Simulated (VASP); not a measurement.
# Workfunction calculation of CaSc

The run: workfunction calculation of CaSc (2 atoms in the cell). Method and program: Kohn-Sham DFT of a periodic cell, r2SCAN, VASP PAW PBE potentials, recommended, no spin polarisation (VASP 6.6.1).

The run did not end well. It belongs to a series of runs on one base structure; here: xc = r2SCAN.

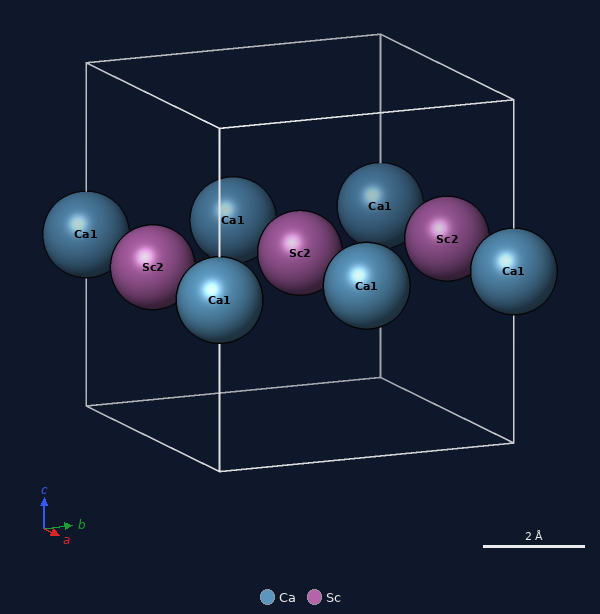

Figure 1. The structure as given in the input (spheres-only view of the 1 × 2 repeat of the cell, with the vacuum cut short, seen slightly off an axis; atoms are numbered from 1 in the order of the input).

INCAR:
```
SYSTEM = CaSc
PREC = Accurate
ENCUT = 520
EDIFF = 1E-6
ISMEAR = -1
SIGMA = 0.05
LREAL = .FALSE.
LASPH = .TRUE.
NELM = 100
ALGO = Normal
ISIF = 2
LWAVE = .FALSE.
LCHARG = .TRUE.
LDIPOL = .TRUE.
IDIPOL = 3
DIPOL = 0.5 0.5 0.294
METAGGA = R2SCAN
LMIXTAU = .TRUE.
LELF = .TRUE.
LVHAR = .TRUE.
LVACPOTAV = .TRUE.
```

KPOINTS:
```
Automatic mesh
0
G
  4 8 1
  0 0 0
```

POSCAR:
```
CaSc
1.0
    6.5366700000      0.0000000000      0.0000000000
    0.0000000000      3.2053400000      0.0000000000
    0.0000000000      0.0000000000     23.8000000000
Ca Sc
1 1
Direct
    0.0000000000      0.0000000000      0.2941200000
    0.5000000000      0.0000000000      0.2941200000
```

Launched with:
```bash
cat potpaw_PBE.64/Ca_sv/POTCAR potpaw_PBE.64/Sc_sv/POTCAR > POTCAR
mpirun -np 1 vasp_std > vasp.out
```

OSZICAR:
```
N       E                     dE             d eps       ncg     rms          rms(c)
DAV:   1     0.174186615552E+03    0.17419E+03   -0.93803E+03   620   0.994E+02
DAV:   2    -0.107765029987E+02   -0.18496E+03   -0.18329E+03   628   0.423E+02
DAV:   3    -0.200331188103E+02   -0.92566E+01   -0.90795E+01   684   0.813E+01
DAV:   4    -0.215822879935E+02   -0.15492E+01   -0.15193E+01   708   0.212E+01
DAV:   5    -0.217524797959E+02   -0.17019E+00   -0.16067E+00   698   0.525E+00    0.687E+00
DAV:   6    -0.187588562839E+02    0.29936E+01   -0.40911E+01   594   0.337E+01    0.596E+00
DAV:   7    -0.165679539946E+02    0.21909E+01   -0.54568E+00   604   0.153E+01    0.283E+00
DAV:   8    -0.163540605887E+02    0.21389E+00   -0.74765E-01   720   0.408E+00    0.144E+00
DAV:   9    -0.157410631247E+02    0.61300E+00   -0.25536E-01   564   0.619E+00    0.867E-01
DAV:  10    -0.156829181608E+02    0.58145E-01   -0.13047E-01   588   0.219E+00    0.395E-01
[... 80 further cycles ...]
DAV:  91    -0.151185354378E+02   -0.37929E-02   -0.16062E-04   540   0.103E-01    0.973E-02
DAV:  92    -0.151120096411E+02    0.65258E-02   -0.18339E-04   420   0.135E-01    0.935E-02
DAV:  93    -0.151070812037E+02    0.49284E-02   -0.13173E-04   456   0.110E-01    0.940E-02
DAV:  94    -0.151040241090E+02    0.30571E-02   -0.71782E-05   558   0.686E-02    0.958E-02
DAV:  95    -0.151018541307E+02    0.21700E-02   -0.28094E-05   438   0.482E-02    0.957E-02
DAV:  96    -0.150955687629E+02    0.62854E-02   -0.32371E-04   444   0.168E-01    0.948E-02
DAV:  97    -0.150925392325E+02    0.30295E-02   -0.19546E-04   576   0.115E-01    0.994E-02
DAV:  98    -0.150956566253E+02   -0.31174E-02   -0.70235E-05   420   0.714E-02    0.105E-01
DAV:  99    -0.150951110564E+02    0.54557E-03   -0.10217E-05   450   0.279E-02    0.103E-01
DAV: 100    -0.150965530753E+02   -0.14420E-02   -0.21236E-05   432   0.446E-02
   1 F= -.15096553E+02 E0= -.15061352E+02  d E =-.704020E-01
```

Parts of OUTCAR:
```
SYSTEM = CaSc
   PREC = Accurate
   ENCUT = 520
   EDIFF = 1E-6
   ISMEAR = -1
   LREAL = .FALSE.
   LASPH = .TRUE.
   NELM = 100
   ISIF = 2
   METAGGA = R2SCAN

 ion  position               nearest neighbor table
   1  0.000  0.000  0.294-   2 3.27   2 3.27
   2  0.500  0.000  0.294-   1 3.27   1 3.27

  LATTYP: Found a simple orthorhombic cell.
 ALAT       =     3.2053400000
 B/A-ratio  =     2.0393062826
 C/A-ratio  =     7.4251093488

  Lattice vectors:

 A1 = (   0.0000000000,  -3.2053400000,   0.0000000000)
 A2 = (   6.5366700000,   0.0000000000,   0.0000000000)
 A3 = (   0.0000000000,   0.0000000000,  23.8000000000)

Analysis of symmetry for initial positions (statically):
=====================================================================
 Subroutine PRICEL returns:
 Original cell was already a primitive cell.

 Routine SETGRP: Setting up the symmetry group for a
 simple orthorhombic supercell.

 Subroutine GETGRP returns: Found  8 space group operations
 (whereof  4 operations were pure point group operations)
 out of a pool of  8 trial point group operations.

The static configuration has the point symmetry C_2v.
 The point group associated with its full space group is D_2h.

Analysis of symmetry for dynamics (positions and initial velocities):
=====================================================================
 Subroutine PRICEL returns:
 Original cell was already a primitive cell.

 Routine SETGRP: Setting up the symmetry group for a
 simple orthorhombic supercell.

 Subroutine GETGRP returns: Found  8 space group operations
 (whereof  4 operations were pure point group operations)
 out of a pool of  8 trial point group operations.

The dynamic configuration has the point symmetry C_2v.
 The point group associated with its full space group is D_2h.

 Subroutine INISYM returns: Found  8 space group operations
 (whereof  4 operations are pure point group operations),
 and found     1 'primitive' translations

----------------------------------------------------------------------------------------

                                     Primitive cell

  volume of cell :     498.6635

  direct lattice vectors                    reciprocal lattice vectors
     6.536670000  0.000000000  0.000000000     0.152983094  0.000000000  0.000000000
     0.000000000  3.205340000  0.000000000     0.000000000  0.311979384  0.000000000
     0.000000000  0.000000000 23.800000000     0.000000000  0.000000000  0.042016807

  length of vectors
     6.536670000  3.205340000 23.800000000     0.152983094  0.311979384  0.042016807

  position of ions in fractional coordinates (direct lattice)
     0.000000000  0.000000000  0.294120000
     0.500000000  0.000000000  0.294120000

  ion indices of the primitive-cell ions
   primitive index   ion index
                 1           1
                 2           2

----------------------------------------------------------------------------------------

 KPOINTS: Automatic mesh

Automatic generation of k-mesh.
 Grid dimensions read from file:
 generate k-points for:    4    8    1

 Generating k-lattice:

  Cartesian coordinates                     Fractional coordinates (reciprocal lattice)
     0.038245773  0.000000000  0.000000000     0.250000000  0.000000000  0.000000000
     0.000000000  0.038997423  0.000000000     0.000000000  0.125000000  0.000000000
     0.000000000  0.000000000  0.042016807     0.000000000  0.000000000  1.000000000

  Length of vectors
     0.038245773  0.038997423  0.042016807

  Shift w.r.t. Gamma in fractional coordinates (k-lattice)
     0.000000000  0.000000000  0.000000000

 Subroutine IBZKPT returns following result:
 ===========================================

 Found     15 irreducible k-points:

 Following reciprocal coordinates:
            Coordinates               Weight
  0.000000  0.000000  0.000000      1.000000
  0.250000  0.000000  0.000000      2.000000
  0.500000  0.000000  0.000000      1.000000
  0.000000  0.125000  0.000000      2.000000
  0.250000  0.125000  0.000000      4.000000
  0.500000  0.125000  0.000000      2.000000
  0.000000  0.250000  0.000000      2.000000
  0.250000  0.250000  0.000000      4.000000
  0.500000  0.250000  0.000000      2.000000
  0.000000  0.375000  0.000000      2.000000
  0.250000  0.375000  0.000000      4.000000
  0.500000  0.375000  0.000000      2.000000
  0.000000  0.500000  0.000000      1.000000
  0.250000  0.500000  0.000000      2.000000
  0.500000  0.500000  0.000000      1.000000
   k-points           NKPTS =     15   k-points in BZ     NKDIM =     15   number of bands    NBANDS=     14
   number of dos      NEDOS =    301   number of ions     NIONS =      2
   total plane-waves  NPLWV = 216000
   dimension x,y,z NGX =    50 NGY =   24 NGZ =  180
   dimension x,y,z NGXF=   100 NGYF=   48 NGZF=  360
   ions per type =               1   1
   NGX,Y,Z   is equivalent  to a cutoff of  12.72, 12.45, 12.57 a.u.
   NGXF,Y,Z  is equivalent  to a cutoff of  25.43, 24.90, 25.15 a.u.
 SYSTEM =  CaSc
   PREC   = accura    normal or accurate (medium, high low for compatibility)
   ISTART =      0    job   : 0-new  1-cont  2-samecut
   ICHARG =      2    charge: 1-file 2-atom 10-const
   ISPIN  =      1    spin polarized calculation?
   LNONCOLLINEAR =      F non collinear calculations
   LSORBIT =      F    spin-orbit coupling
   LASPH  =      T    aspherical Exc in radial PAW
   ENCUT  =  520.0 eV  38.22 Ry    6.18 a.u.  12.15  5.96 44.25*2*pi/ulx,y,z
   NELM   =    100;   NELMIN=  2; NELMDL= -5     # of ELM steps
   EDIFF  = 0.1E-05   stopping-criterion for ELM
   LREAL  =      F    real-space projection
   EDIFFG = 0.1E-04   stopping-criterion for IOM
   NSW    =      0    number of steps for IOM
   IBRION =     -1    ionic relax: 0-MD 1-quasi-New 2-CG
   NFREE  =      0    steps in history (QN), initial steepest desc. (CG)
   ISIF   =      2    stress and relaxation
   ISYM   =      2    0-nonsym 1-usesym 2-fastsym
   POTIM  = 0.5000    time-step for ionic-motion
   TEBEG  =    0.0;   TEEND  =   0.0 temperature during run
   PSTRESS=    0.0 pullay stress
   NELECT =      21.0000    total number of electrons
   NUPDOWN=      -1.0000    fix difference up-down
   EMIN   =  10.00;   EMAX   =-10.00  energy-range for DOS
   EFERMI =   0.00;   METHOD = LEGACY
   ISMEAR =    -1;   SIGMA  =   0.05  broadening in eV -4-tet -1-fermi 0-gaus
   EFERMI_NEDOS =   21; number of points for ismear=-14 and -15
   IALGO  =     38    algorithm
   IMIX   =      4    mixing-type and parameters
     AMIX     =   0.40;   BMIX     =  1.00
     AMIX_MAG =   1.60;   BMIX_MAG =  1.00
  volume/ion in A,a.u.               =     249.33      1682.57
  Fermi-wavevector in a.u.,A,eV,Ry     =   0.569568  1.076327  4.413831  0.324407
  Thomas-Fermi vector in A             =   1.609261
   LORBIT       =      0    0 simple, 1 ext, 2 COOP (PROOUT), +10 PAW based schemes
   METAGGA = R2SCAN    functional components
   LHFCALC =     F    Hartree Fock is set to
   AEXX    =    0.0000 exact exchange contribution
   IVDW    =     0    specifies the selected vdW correction
   LEPSILON=     F    determine dielectric tensor
   LRPA    =     F    only Hartree local field effects (RPA)
 non-spin polarized calculation
  energy-cutoff  :      520.00
  volume of cell :      498.66
 maximum number of plane-waves:     13506
 NGX is ok and might be reduce to    50
   NGX = 25   NGY = 11   NGZ = 89

 dipolmoment           0.000000      0.000000     -0.000025 electrons x Angstroem

 number of electron      21.0000001 magnetization

 dipolmoment           0.000000      0.000000      0.000039 electrons x Angstroem

 Free energy of the ion-electron system (eV)
  ---------------------------------------------------
  ext. energy  EPLUGINS =         0.00000000
  ---------------------------------------------------
  free energy    TOTEN  =       -15.09655308 eV

  energy without entropy =      -15.02615104  energy(sigma->0) =      -15.06135206

 E-fermi :  -2.5458     XC(G=0):  -1.9893     alpha+bet : -1.1213

 val. band max:       -2.5528143284   @ k =   0.0000   0.0000   0.0000
 cond. band min:      -2.5433065957   @ k =   0.2500   0.1250   0.0000
 fundamental gap:      0.0095077327
 Fermi energy:        -2.5458205846

 k-point     1 :       0.0000    0.0000    0.0000
  band No.  band energies     occupation
      1     -55.3327      2.00000
      2     -46.6901      2.00000
      3     -33.1888      2.00000
      4     -32.9633      2.00000
      5     -32.6541      2.00000
      6     -26.8915      2.00000
      7     -26.7329      2.00000
      8     -26.5747      2.00000
      9      -6.1209      2.00000
     10      -3.0366      1.99989
     11      -2.6552      1.79830
     12      -2.5528      1.06982
     13      -2.3012      0.01489
     14      -2.1948      0.00178

 k-point     2 :       0.2500    0.0000    0.0000
  band No.  band energies     occupation
      1     -55.3327      2.00000
      2     -46.6901      2.00000
      3     -33.1887      2.00000
      4     -32.9621      2.00000
      5     -32.6541      2.00000
      6     -26.8916      2.00000
      7     -26.7360      2.00000
      8     -26.5747      2.00000
      9      -5.8460      2.00000
     10      -3.8669      2.00000
     11      -2.6404      1.73799
     12      -2.4476      0.24582
     13      -2.3683      0.05579
     14      -2.0540      0.00011

 k-point     3 :       0.5000    0.0000    0.0000
  band No.  band energies     occupation
      1     -55.3327      2.00000
      2     -46.6902      2.00000
      3     -33.1887      2.00000
      4     -32.9610      2.00000
      5     -32.6541      2.00000
      6     -26.8916      2.00000
      7     -26.7391      2.00000
      8     -26.5747      2.00000
      9      -5.2576      2.00000
     10      -4.7889      2.00000
     11      -2.6182      1.61897
     12      -2.3300      0.02633
     13      -2.3196      0.02146
     14      -1.8935      0.00000

 k-point     4 :       0.0000    0.1250    0.0000
  band No.  band energies     occupation
      1     -55.3292      2.00000
      2     -46.6824      2.00000
      3     -33.1850      2.00000
      4     -32.9593      2.00000
      5     -32.6905      2.00000
      6     -26.8836      2.00000
      7     -26.7243      2.00000
      8     -26.6453      2.00000
      9      -5.8270      2.00000
     10      -2.7129      1.93168
     11      -2.5852      1.37488
     12      -2.5173      0.72255
     13      -2.4352      0.19726
     14      -2.0741      0.00016

 k-point     5 :       0.2500    0.1250    0.0000
  band No.  band energies     occupation
      1     -55.3292      2.00000
      2     -46.6825      2.00000
      3     -33.1850      2.00000
      4     -32.9582      2.00000
      5     -32.6905      2.00000
      6     -26.8836      2.00000
      7     -26.7273      2.00000
      8     -26.6454      2.00000
      9      -5.5579      2.00000
     10      -3.6483      2.00000
     11      -2.5433      0.97487
     12      -2.3641      0.05146
     13      -2.2435      0.00472
     14      -1.9351      0.00001

 [... the levels of 9 k-points are left out ...]

 k-point    15 :       0.5000    0.5000    0.0000
  band No.  band energies     occupation
      1     -55.3083      2.00000
      2     -46.6375      2.00000
      3     -33.1632      2.00000
      4     -32.9339      2.00000
      5     -32.8983      2.00000
      6     -27.0423      2.00000
      7     -26.8371      2.00000
      8     -26.6792      2.00000
      9      -3.0850      1.99996
     10      -2.7393      1.95911
     11      -2.5427      0.96906
     12      -1.7944      0.00000
     13      -1.4863      0.00000
     14      -1.4378      0.00000

------------------------ aborting loop EDIFF was not reached (unconverged)  ----------------------------

  FORCE on cell =-STRESS in cart. coord.  units (eV):
  Direction    XX          YY          ZZ          XY          YZ          ZX
  --------------------------------------------------------------------------------------
  -------------------------------------------------------------------------------------
  Total        0.7335899      0.1254573      0.5963341      0.0000000      0.0000000      0.0000000
  in kB        2.3569824      0.4030872      1.9159871      0.0000000      0.0000000      0.0000000
  external PRESSURE =       1.5586855 kB  Pullay stress =       0.0000000 kB

 VOLUME and BASIS-vectors are now :
 -----------------------------------------------------------------------------
  energy-cutoff  :      520.00
  volume of cell :      498.66
      direct lattice vectors                 reciprocal lattice vectors
     6.536670000  0.000000000  0.000000000     0.152983094  0.000000000  0.000000000
     0.000000000  3.205340000  0.000000000     0.000000000  0.311979384  0.000000000
     0.000000000  0.000000000 23.800000000     0.000000000  0.000000000  0.042016807

 POSITION                                       TOTAL-FORCE (eV/Angst)
 -----------------------------------------------------------------------------------
      0.00000      0.00000      7.00006         0.000000      0.000000      0.000000
      3.26833      0.00000      7.00006         0.000000      0.000000     -0.000000
 -----------------------------------------------------------------------------------
    total drift:                                0.000000     -0.000000      0.000305

  FREE ENERGIE OF THE ION-ELECTRON SYSTEM (eV)
  ---------------------------------------------------
  free  energy   TOTEN  =       -15.0965530753 eV

  energy  without entropy=      -15.0261510376  energy(sigma->0) =      -15.06135206

 vacuum level on the upper side and lower side of the slab         0.963         0.963
```

CONTCAR:
```
CaSc
   1.00000000000000
     6.5366700000000000    0.0000000000000000    0.0000000000000000
     0.0000000000000000    3.2053400000000001    0.0000000000000000
     0.0000000000000000    0.0000000000000000   23.8000000000000007
  Ca              Sc
     1     1
Direct
     0.0000000000000000    0.0000000000000000    0.2941199999999995
     0.5000000000000000    0.0000000000000000    0.2941199999999995

  0.00000000E+00  0.00000000E+00  0.00000000E+00
  0.00000000E+00  0.00000000E+00  0.00000000E+00
```

What the run reported:

| quantity | value |
| --- | --- |
| outcome | not converged |
| electrons treated | 21 |
| free energy | −15.0966 eV |
| Fermi energy of the self-consistent step | −2.546 eV |
| gap on the k-point mesh | none (metallic) |
| largest force (length of the vector) | under 0.001 eV/Å |
| hardware | 1 thread of Intel Xeon @ 2.90GHz (Ice Lake), 64 GiB of memory available, shared host |
| wall time | 42 min |
| peak memory | 0.63 GiB |

The run did not converge. Its last values are not results.
